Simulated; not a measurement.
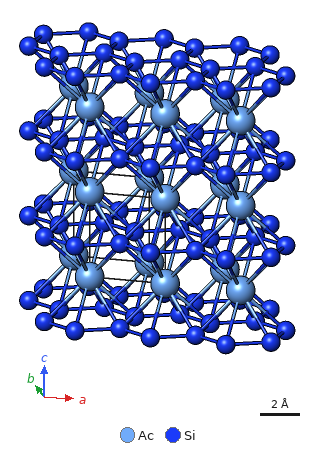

This is the input geometry for a relaxation of a crystal of AcSi₂ (built on the AlB2 type). Style: ball-and-stick. Shown: the cell of the calculation, repeated 2 × 1 × 2 with one cell outlined, slightly off an axis.

All numbers below come from DFT PBE, scalar-relativistic, plane waves, PAW.

Input file:
```yaml
crystal:
  lattice:
    - [4.1862275435, 0.0, 0.0]
    - [-2.0931137718, 3.6253793987, 0.0]
    - [0.0, 0.0, 4.6254191065]
  atoms:
    - { symbol: Ac, position: [0.0, 0.0, 0.0] }
    - { symbol: Si, position: [0.3333333333, 0.6666666667, 0.5] }
    - { symbol: Si, position: [0.6666666667, 0.3333333333, 0.5] }
basis:
  ecutwfc: 600
  ecutrho_ratio: 5
kpoints:
  mp_grid: { grid: [10, 10, 8] }
hamiltonian:
  xc: pbe
scf:
  occupations: { method: gaussian, width: 0.05 }
output:
  forces: true
  stress: true
  eigenvalues: true
relax:
  f_tol: 0.01
  max_steps: 40
  cell: { stress_tol: 0.1, fix: [volume] }
```

Q: Where does the relaxation end?

A: The energy falls by 0.5 meV per atom in 2 accepted moves (3 points after the start). All forces vanish by symmetry, so only the cell relaxes. The pressure goes from 0.82 to 0.90 GPa. The SCF was repeated once at an unchanged geometry on a basis and grid sized afresh for the cell, which shifted the energy by less than 0.05 meV per atom at most. No atom moves by more than 0.005 Å relative to the cell. The drawn cell changes at constant volume: a = b 4.186 → 4.201 Å (+0.4 %), c 4.625 → 4.592 Å (−0.7 %). Near-neighbour distances that change, for instance: Si2–Si3 2.417 → 2.426 Å, Ac1–Si2 3.345 → 3.340 Å. The space group stays P6/mmm (No. 191).

The structure at the end:

```xyz
3
Lattice="4.2014 0.0000 0.0000 -2.1007 3.6385 0.0000 0.0000 0.0000 4.5921" Properties=species:S:1:pos:R:3 pbc="T T T"
Ac    0.0000    0.0000    0.0000
Si    0.0000    2.4257    2.2960
Si    2.1007    1.2128    2.2960
```

A run of the PBE fixed-volume relaxation behind this (3 atoms in its input) took 17 s of wall time on 2 threads of Arm Neoverse V2, with a peak memory of 0.57 GiB. Launch command: `dft run input.yaml --threads 2 --pin off --max-ram 3072MiB --backend cpu --events-out ev --progress --plain --runs-dir out`. The host was shared, and the program was a development build.
